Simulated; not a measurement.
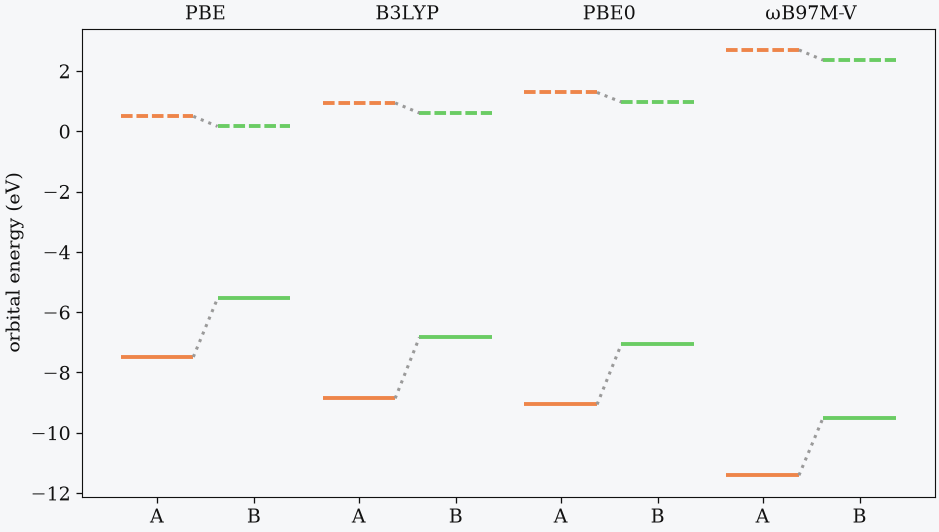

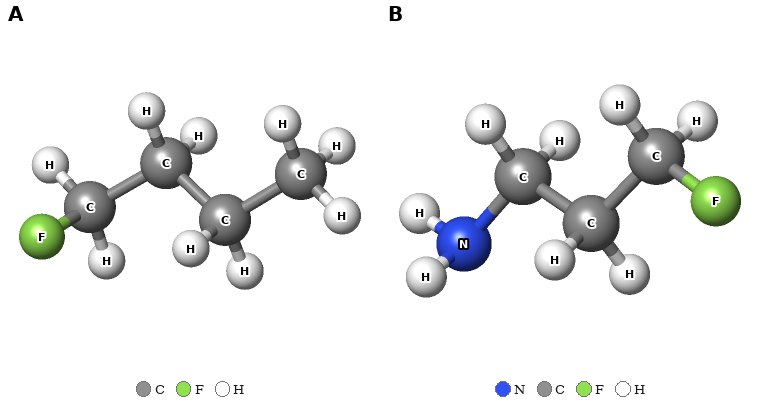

One change: A, C₄H₉F (SMILES CCCCF), becomes B, C₃H₈FN (SMILES NCCCF). CH₃ on C is replaced by NH₂. HOMO (solid) and LUMO (dashed) computed in def2-TZVPP at PBE0-D4/def2-TZVP geometries, both minima by their frequencies, gas phase. Empty levels above zero depend strongly on the basis.

Q: What does the change do to HOMO and LUMO?

A: PBE: the HOMO rises by 1.94 eV, the LUMO falls by 0.33 eV, and the separation goes from 7.98 to 5.71 eV. B3LYP: the HOMO rises by 2.02 eV, the LUMO falls by 0.33 eV, and the separation goes from 9.80 to 7.44 eV. PBE0: the HOMO rises by 2.00 eV, the LUMO falls by 0.32 eV, and the separation goes from 10.35 to 8.03 eV. ωB97M-V: the HOMO rises by 1.91 eV, the LUMO falls by 0.34 eV, and the separation goes from 14.11 to 11.86 eV.

Q: Do the functionals agree on the effect?

A: They agree on the direction for both levels; the HOMO shift lies between 1.91 and 2.02 eV and the LUMO shift between −0.34 and −0.32 eV, while the separations themselves differ by up to 6.2 eV between functionals.

Caveats: one conformer of each flexible molecule.
